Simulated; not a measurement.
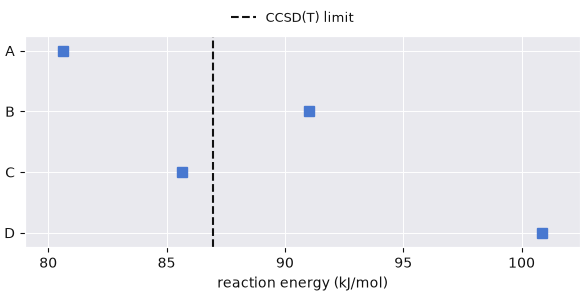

Electronic reaction energy of CH₄BrFSi (C[SiH](F)Br) + PH₃ (P) → CH₆FPSi (C[SiH](F)P) + HBr (Br) (SMILES in brackets) at several levels (functionals in def2-TZVPP unless a basis is named), isolated molecules at PBE0-D4 triple-zeta geometries, minima by their frequencies, no zero-point or thermal terms. The line is frozen-core CCSD(T) at the basis limit (MP2 extrapolated from triple and quadruple zeta, plus CCSD(T) less MP2 in a smaller set). The distance of CCSD/def2-SVP to the limit includes basis error.

**The letters stand for BHLYP-D4, CCSD/def2-SVP, HF/def2-limit and PBE0-D4. Which is which?**

A: PBE0-D4 (80.6 kJ/mol); B: BHLYP-D4 (91.0 kJ/mol); C: CCSD/def2-SVP (85.7 kJ/mol); D: HF/def2-limit (100.9 kJ/mol).

Note: no scalar relativity up to krypton; outer-core shells are correlated without core-valence functions, which makes the correlated values less sure.
